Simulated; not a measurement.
## C2H4OS: single-point calculation

- system: C2H4OS, multiplicity 2
- method: UKS SVWN5/def2-SVP

The geometry comes from this level: PBE0-D4/def2-TZVP.

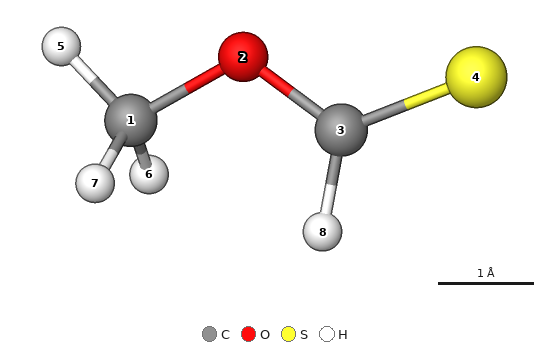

The structure as given in the input (ball-and-stick view, seen at a tilt; atoms are numbered from 1 in the order of the input). Bond lengths as drawn: C–H 1.09 to 1.10 Å, C–O 1.32 to 1.43 Å and C–S 1.61 Å.

The input
```yaml
crystal:
  periodic: [false, false, false]
  atoms:
    - {symbol: C, position_ang: [0.125551, 1.058367, -0.063873]}
    - {symbol: O, position_ang: [0.671006, -0.194970, 0.339240]}
    - {symbol: C, position_ang: [-0.066209, -1.264013, 0.088350]}
    - {symbol: S, position_ang: [0.368094, -2.767766, 0.463206]}
    - {symbol: H, position_ang: [0.856829, 1.812707, 0.216310]}
    - {symbol: H, position_ang: [-0.028924, 1.082094, -1.145151]}
    - {symbol: H, position_ang: [-0.817327, 1.252824, 0.452592]}
    - {symbol: H, position_ang: [-1.016920, -1.036344, -0.406572]}
basis:
  gaussian: {orbitals: def2-SVP, nuclear_model: gaussian}
magnetization: {spin_polarized: true, initial_magnetization: 1}
hamiltonian: {xc: {name: SVWN5}}
```

Machine: 2 threads of Intel Xeon, 15 GiB of memory available, shared host.

Run as:
```bash
dft run in.yaml --threads 2 --pin off --events-out ev --progress --plain --max-ram 4352MiB
```

Output
```
Error: a molecule whose nuclei and cores have a total charge of 40 cannot have a net charge of 0 together with 1 unpaired electrons
```

What the run reported

```csv
quantity,value
outcome,refused by the program
```

What went wrong

This input holds a deliberate fault: the charge and multiplicity don't fit the number of electrons. The program refused the input: “a molecule whose nuclei and cores have a total charge of 40 cannot have a net charge of 0 together with 1 unpaired electrons”

Run time: the run behind this (8 atoms in its input) lasted 0.05 s of wall time on 2 threads of Intel Xeon Platinum 8488C. The machine was shared, and the program was a development build.
